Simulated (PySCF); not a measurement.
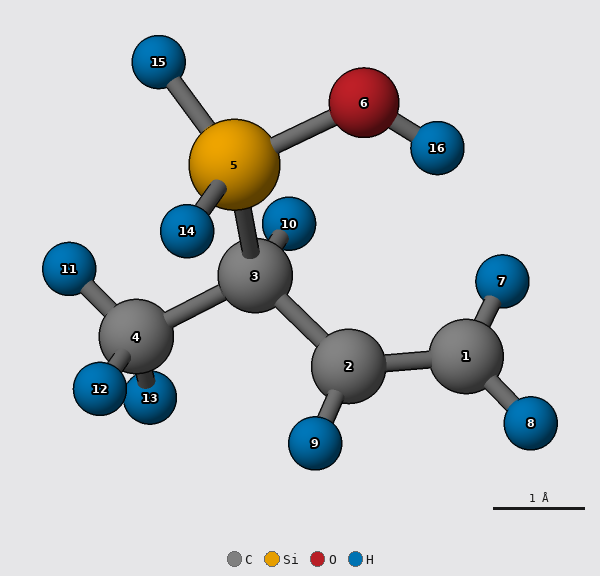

Fig. 1: The input geometry (ball-and-stick view, seen at a tilt; atoms are numbered from 1 in the order of the input). Bond lengths as drawn: C–C 1.32 to 1.53 Å, C–H 1.08 to 1.10 Å, C–Si 1.92 Å, H–O 0.95 Å, H–Si 1.46 Å and O–Si 1.62 Å.

# Run report: C4H10OSi, spin–spin coupling calculation

System: C4H10OSi, SMILES C=C[C@@H](C)[SiH2]O.
Method: PBE0/pcSseg-1 indirect spin-spin coupling, non-relativistic, gas phase (PySCF 2.14.0).

Some settings of this run were made unusual or wrong on purpose. The geometry comes from this level: GFN2-xTB. Figures and captions count atoms from 1; the log counts them from 0 in places.

### Input file
```
{"job": {"kind": "j", "xc": "PBE0", "basis": "pcSseg-1", "scf": {"level_shift": 2.0, "max_cycle": 74}}, "charge": 0, "multiplicity": 1}
C     -0.426205    -2.075380     0.459738
C     -0.488559    -0.764474     0.630486
C     -0.411628     0.243510    -0.463094
C     -1.314061     1.440869    -0.183369
Si     1.427013     0.758603    -0.673530
O      2.325571    -0.560152    -0.977369
H     -0.364736    -2.515255    -0.523507
H     -0.454063    -2.764245     1.287148
H     -0.559188    -0.356426     1.631155
H     -0.734566    -0.228484    -1.397028
H     -1.247232     2.165232    -0.991815
H     -1.020113     1.935941     0.739733
H     -2.353226     1.128170    -0.086408
H      1.881923     1.414864     0.554366
H      1.618820     1.582676    -1.858704
H      2.112652    -1.396506    -0.568734
```

The first line tells a small driver script what to run in PySCF; the rest is the geometry in Å.

Hardware: 1 CPU thread, shared host.

Launched with:
```bash
OMP_NUM_THREADS=1 python <driver script> task.json out
```

### What the program printed
```
final grid: 121688 points
cycle   1  E = -522.4633744449  dE =  7.148e-01  |g| = 9.780e-01  |ddm| = 3.262e+00
cycle   2  E = -522.6548363132  dE = -1.915e-01  |g| = 4.317e-01  |ddm| = 4.248e-01
cycle   3  E = -522.6992708256  dE = -4.443e-02  |g| = 2.792e-01  |ddm| = 2.154e-01
cycle   4  E = -522.7187418024  dE = -1.947e-02  |g| = 1.894e-01  |ddm| = 1.547e-01
cycle   5  E = -522.7283593117  dE = -9.618e-03  |g| = 1.310e-01  |ddm| = 1.180e-01
cycle   6  E = -522.7330043457  dE = -4.645e-03  |g| = 9.384e-02  |ddm| = 9.202e-02
cycle   7  E = -522.7354455892  dE = -2.441e-03  |g| = 6.829e-02  |ddm| = 7.187e-02
cycle   8  E = -522.7367568796  dE = -1.311e-03  |g| = 5.077e-02  |ddm| = 5.668e-02
cycle   9  E = -522.7374880549  dE = -7.312e-04  |g| = 3.848e-02  |ddm| = 4.509e-02
cycle  10  E = -522.7379120442  dE = -4.240e-04  |g| = 2.948e-02  |ddm| = 3.568e-02
cycle  11  E = -522.7381611763  dE = -2.491e-04  |g| = 2.295e-02  |ddm| = 2.831e-02
cycle  12  E = -522.7383124600  dE = -1.513e-04  |g| = 1.799e-02  |ddm| = 2.253e-02
cycle  13  E = -522.7384052423  dE = -9.278e-05  |g| = 1.435e-02  |ddm| = 1.791e-02
cycle  14  E = -522.7384636435  dE = -5.840e-05  |g| = 1.143e-02  |ddm| = 1.434e-02
cycle  15  E = -522.7385012292  dE = -3.759e-05  |g| = 9.126e-03  |ddm| = 1.148e-02
cycle  16  E = -522.7385246043  dE = -2.338e-05  |g| = 7.493e-03  |ddm| = 9.128e-03
cycle  17  E = -522.7385401466  dE = -1.554e-05  |g| = 6.117e-03  |ddm| = 7.377e-03
cycle  18  E = -522.7385505031  dE = -1.036e-05  |g| = 4.997e-03  |ddm| = 5.974e-03
cycle  19  E = -522.7385573451  dE = -6.842e-06  |g| = 4.107e-03  |ddm| = 4.829e-03
cycle  20  E = -522.7385619338  dE = -4.589e-06  |g| = 3.392e-03  |ddm| = 3.915e-03
cycle  21  E = -522.7385650118  dE = -3.078e-06  |g| = 2.829e-03  |ddm| = 3.178e-03
cycle  22  E = -522.7385671295  dE = -2.118e-06  |g| = 2.349e-03  |ddm| = 2.601e-03
cycle  23  E = -522.7385685899  dE = -1.460e-06  |g| = 1.954e-03  |ddm| = 2.133e-03
cycle  24  E = -522.7385695875  dE = -9.977e-07  |g| = 1.637e-03  |ddm| = 1.748e-03
cycle  25  E = -522.7385702789  dE = -6.914e-07  |g| = 1.373e-03  |ddm| = 1.435e-03
cycle  26  E = -522.7385707594  dE = -4.804e-07  |g| = 1.156e-03  |ddm| = 1.183e-03
cycle  27  E = -522.7385710981  dE = -3.388e-07  |g| = 9.707e-04  |ddm| = 9.813e-04
cycle  28  E = -522.7385713352  dE = -2.371e-07  |g| = 8.197e-04  |ddm| = 8.120e-04
cycle  29  E = -522.7385715027  dE = -1.675e-07  |g| = 6.923e-04  |ddm| = 6.742e-04
cycle  30  E = -522.7385716209  dE = -1.182e-07  |g| = 5.868e-04  |ddm| = 5.606e-04
cycle  31  E = -522.7385717053  dE = -8.441e-08  |g| = 4.973e-04  |ddm| = 4.679e-04
cycle  32  E = -522.7385717654  dE = -6.009e-08  |g| = 4.230e-04  |ddm| = 3.914e-04
cycle  33  E = -522.7385718085  dE = -4.312e-08  |g| = 3.602e-04  |ddm| = 3.278e-04
cycle  34  E = -522.7385718395  dE = -3.097e-08  |g| = 3.069e-04  |ddm| = 2.749e-04
cycle  35  E = -522.7385718618  dE = -2.232e-08  |g| = 2.620e-04  |ddm| = 2.308e-04
cycle  36  E = -522.7385718779  dE = -1.613e-08  |g| = 2.235e-04  |ddm| = 1.948e-04
cycle  37  E = -522.7385718896  dE = -1.169e-08  |g| = 1.914e-04  |ddm| = 1.639e-04
cycle  38  E = -522.7385718981  dE = -8.494e-09  |g| = 1.641e-04  |ddm| = 1.385e-04
cycle  39  E = -522.7385719043  dE = -6.191e-09  |g| = 1.409e-04  |ddm| = 1.171e-04
cycle  40  E = -522.7385719088  dE = -4.529e-09  |g| = 1.210e-04  |ddm| = 9.917e-05
cycle  41  E = -522.7385719121  dE = -3.303e-09  |g| = 1.041e-04  |ddm| = 8.417e-05
cycle  42  E = -522.7385719146  dE = -2.437e-09  |g| = 8.965e-05  |ddm| = 7.150e-05
cycle  43  E = -522.7385719164  dE = -1.785e-09  |g| = 7.731e-05  |ddm| = 6.077e-05
cycle  44  E = -522.7385719177  dE = -1.321e-09  |g| = 6.675e-05  |ddm| = 5.165e-05
cycle  45  E = -522.7385719187  dE = -9.782e-10  |g| = 5.761e-05  |ddm| = 4.410e-05
cycle  46  E = -522.7385719194  dE = -7.176e-10  |g| = 4.982e-05  |ddm| = 3.765e-05
cycle  47  E = -522.7385719199  dE = -5.359e-10  |g| = 4.307e-05  |ddm| = 3.218e-05
cycle  48  E = -522.7385719203  dE = -3.953e-10  |g| = 3.730e-05  |ddm| = 2.749e-05
cycle  49  E = -522.7385719206  dE = -2.957e-10  |g| = 3.239e-05  |ddm| = 2.350e-05
cycle  50  E = -522.7385719208  dE = -2.185e-10  |g| = 2.808e-05  |ddm| = 2.014e-05
level shift removed, Fock matrix diagonalised once more
converged SCF energy = -522.7385719208

Indirect spin-spin couplings (Hz)
  i      j    bonds     total        FC       PSO       DSO        SD
  0 C    1 C    1     94.306   103.475    -9.336     0.167         -
  0 C    2 C    2     -1.500    -1.078    -0.403    -0.019         -
  0 C    3 C    3      5.534     5.484     0.116    -0.067         -
  0 C    4 Si   3     -7.924    -7.247    -0.075     0.017    -0.619
  0 C    6 H    1    157.855   156.466     0.716     0.673         -
  0 C    7 H    1    162.514   161.198     0.706     0.610         -
  0 C    8 H    2     -4.310    -2.601    -1.226    -0.483         -
  0 C    9 H    3      5.996     6.325    -0.399     0.071         -
  0 C   10 H    4      1.025     1.050     0.314    -0.339         -
  0 C   11 H    4     -0.225    -0.190     0.246    -0.281         -
  0 C   12 H    4     -0.214    -0.195     0.123    -0.141         -
  0 C   13 H    4     -0.263    -0.205     0.127    -0.185         -
  0 C   14 H    4      1.341     1.496     0.164    -0.319         -
  1 C    2 C    1     53.810    55.442    -1.898     0.266         -
  1 C    3 C    2     -3.084    -2.916    -0.197     0.028         -
  1 C    4 Si   2      7.199     6.798    -0.033    -0.031     0.465
  1 C    5 O    3      0.034     0.073    -0.034    -0.005         -
  1 C    6 H    2     -5.026    -3.124    -1.458    -0.444         -
  1 C    7 H    2     -4.977    -3.174    -1.311    -0.493         -
  1 C    8 H    1    155.532   154.357     0.228     0.947         -
  1 C    9 H    2     -5.717    -5.368    -0.346    -0.003         -
  1 C   10 H    3     10.511    10.590     0.308    -0.387         -
  1 C   11 H    3      2.468     2.534    -0.164     0.098         -
  1 C   12 H    3      2.471     2.429    -0.062     0.104         -
  1 C   13 H    3      0.692     0.645    -0.024     0.071         -
  1 C   14 H    3      2.284     2.484     0.192    -0.393         -
  2 C    3 C    1     46.003    45.859    -0.080     0.224         -
  2 C    4 Si   1    -61.530   -61.896     1.922    -0.128    -1.428
  2 C    5 O    2     -0.275    -0.536     0.250     0.010         -
  2 C    6 H    3      5.477     5.600    -0.218     0.095         -
  2 C    7 H    3      9.413     9.550     0.284    -0.421         -
  2 C    8 H    2      2.899     3.035    -0.036    -0.100         -
  2 C    9 H    1    143.724   141.293     1.257     1.174         -
  2 C   10 H    2     -2.038    -2.163     0.170    -0.046         -
  2 C   11 H    2     -3.557    -3.741     0.226    -0.042         -
  2 C   12 H    2     -4.095    -4.196     0.178    -0.077         -
  2 C   13 H    2      6.742     6.931    -0.093    -0.096         -
  2 C   14 H    2      5.202     5.438    -0.109    -0.126         -
  2 C   15 H    3      0.593     0.644    -0.134     0.083         -
  3 C    4 Si   2     -0.261    -0.412     0.101    -0.012     0.062
  3 C    5 O    3     -0.164    -0.293     0.083     0.046         -
  3 C    6 H    4     -1.235    -1.198     0.181    -0.219         -
  3 C    7 H    4     -0.874    -0.841     0.249    -0.281         -
  3 C    8 H    3      4.213     4.154    -0.049     0.109         -
  3 C    9 H    2     -4.433    -4.513     0.168    -0.088         -
  3 C   10 H    1    136.825   134.796     1.345     0.684         -
  3 C   11 H    1    137.437   135.393     1.331     0.713         -
  3 C   12 H    1    141.389   139.469     1.243     0.677         -
  3 C   13 H    3      0.209     0.207     0.000     0.002         -
  3 C   14 H    3     -0.301    -0.280     0.021    -0.042         -
  3 C   15 H    4     -0.247    -0.129     0.160    -0.278         -
  4 Si   5 O    1    -12.423    -6.233    -6.669     0.041     0.437
  4 Si   6 H    4      3.138     3.126    -0.033     0.045     0.001
  4 Si   7 H    4      3.458     3.406    -0.145     0.183     0.015
  4 Si   8 H    3     -2.012    -2.138    -0.005     0.037     0.093
  4 Si   9 H    2      8.304     8.184     0.226    -0.001    -0.105
  4 Si  10 H    3     -2.380    -2.394     0.064    -0.066     0.016
  4 Si  11 H    3     -2.540    -2.560     0.058    -0.058     0.021
  4 Si  12 H    3    -15.652   -15.604    -0.256     0.253    -0.045
  4 Si  13 H    1   -206.599  -206.986     1.118    -0.355    -0.376
  4 Si  14 H    1   -221.272  -221.650     1.134    -0.347    -0.410
  4 Si  15 H    2     -0.281    -1.003     0.317     0.558    -0.153
  5 O    9 H    3     -0.126    -0.125    -0.017     0.016         -
  5 O   12 H    4     -0.315    -0.404    -0.089     0.178         -
  5 O   13 H    2     -5.231    -5.429    -0.008     0.206         -
  5 O   14 H    2    -14.098   -14.234     0.008     0.127         -
  5 O   15 H    1    -93.045   -79.993   -12.566    -0.486         -
  6 H    7 H    2     -2.530    -2.490     3.352    -3.392         -
  6 H    8 H    3     13.841    14.722     2.295    -3.177         -
  6 H    9 H    4     -0.875    -1.180    -1.405     1.710         -
  6 H   10 H    5     -0.246    -0.090     0.765    -0.921         -
  6 H   11 H    5     -0.183     0.035     1.013    -1.231         -
  6 H   13 H    5     -0.277     0.122     0.678    -1.077         -
  6 H   14 H    5     -0.943    -0.555     0.404    -0.792         -
  6 H   15 H    6      0.348    -0.162    -1.779     2.288         -
  7 H    8 H    3      8.634     9.032     0.146    -0.544         -
  7 H    9 H    4     -1.327    -1.030     1.249    -1.546         -
  7 H   11 H    5     -0.191    -0.038     0.729    -0.881         -
  7 H   14 H    5     -1.035    -0.565     0.864    -1.335         -
  7 H   15 H    6      0.176    -0.014    -0.443     0.633         -
  8 H    9 H    3      7.884     8.227     2.249    -2.592         -
  8 H   10 H    4     -0.274    -0.110     1.365    -1.529         -
  8 H   12 H    4     -0.203    -0.264    -0.041     0.103         -
  8 H   13 H    4      0.209    -0.039    -0.465     0.713         -
  8 H   14 H    4     -0.479     0.198     0.920    -1.597         -
  9 H   10 H    3      1.808     1.718     0.245    -0.156         -
  9 H   11 H    3     11.055    11.328     2.372    -2.645         -
  9 H   12 H    3      3.376     3.337     0.241    -0.201         -
  9 H   13 H    3      3.118     4.065     1.343    -2.291         -
  9 H   14 H    3      0.542     0.653    -0.047    -0.064         -
 10 H   11 H    2    -13.614   -13.622     2.442    -2.434         -
 10 H   12 H    2    -13.496   -13.430     2.492    -2.558         -
 10 H   13 H    4     -0.255    -0.082     0.231    -0.403         -
 10 H   14 H    4      0.220    -0.058    -0.677     0.955         -
 10 H   15 H    5     -0.431    -0.019     0.877    -1.290         -
 11 H   12 H    2    -13.345   -13.318     2.442    -2.469         -
 11 H   13 H    4      0.279    -0.086    -0.801     1.166         -
 11 H   14 H    4     -0.382    -0.114     0.343    -0.612         -
 11 H   15 H    5     -0.339     0.003     0.647    -0.989         -
 12 H   13 H    4     -0.698    -0.482     0.961    -1.178         -
 12 H   14 H    4     -0.732    -0.488     0.910    -1.154         -
 12 H   15 H    5     -0.340    -0.110     0.766    -0.996         -
 13 H   14 H    2     11.950    13.317     0.800    -2.167         -
 13 H   15 H    3     -1.707    -0.973     1.154    -1.888         -
 14 H   15 H    3      6.356     7.504     2.532    -3.680         -
```

### What the run reported

```json
{"quantity": "outcome", "value": "converged"}
{"quantity": "total energy", "value": "−522.738572 hartree"}
{"quantity": "HOMO", "value": "−7.23 eV"}
{"quantity": "LUMO", "value": "−0.10 eV"}
{"quantity": "dipole moment", "value": "1.53 D"}
{"quantity": "wall time", "value": "65 s"}
{"quantity": "peak memory", "value": "0.9 GiB"}
```

### Diagnosis

Some settings of this run were drawn to be unusual or wrong. It converged; results that depend on the unusual settings are not reference values.

Hardware used: one thread of Arm Neoverse V1. The machine was shared with other jobs.
